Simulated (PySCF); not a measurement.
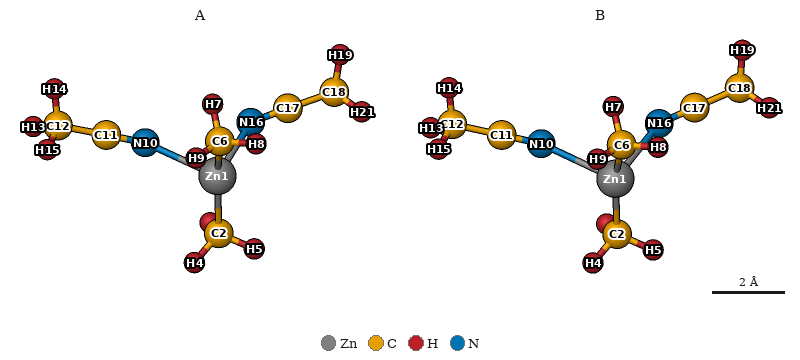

Two geometries of C6H12N2Zn, drawn at one scale. One is the start of a relaxation, the other its converged end. A ball-and-stick model, seen at a tilt.

Level of theory: PBE0-D3(BJ)/def2-SVP geometry optimisation, gas phase in PySCF 2.14.0, density-fitted response routines. 

**Which one is relaxed?**

Structure B is the relaxed one. The start comes from GFN2-xTB. Its atoms were then displaced at random by about 0.03 Å. The energy falls by 44.1 kJ/mol in 9 geometry steps. The atom that moves furthest after the best rigid fit is an H atom (0.25 Å). Largest moves by element: H 0.25 Å, N 0.24 Å, C 0.20 Å, Zn 0.11 Å. Among the contacts that change: N–Zn 2.211 → 2.390 Å, C–H 1.178 → 1.099 Å, C–Zn 2.058 → 1.980 Å, C–H 1.040 → 1.100 Å. Among the angles between lasting bonds that change: Zn–N–C 140.4° → 151.2°, N–Zn–N 85.2° → 92.2°, H–C–H 102.4° → 109.0°. The run took 2.2 min on 2 threads of Intel(R) Xeon(R) Platinum 8488C (shared host).
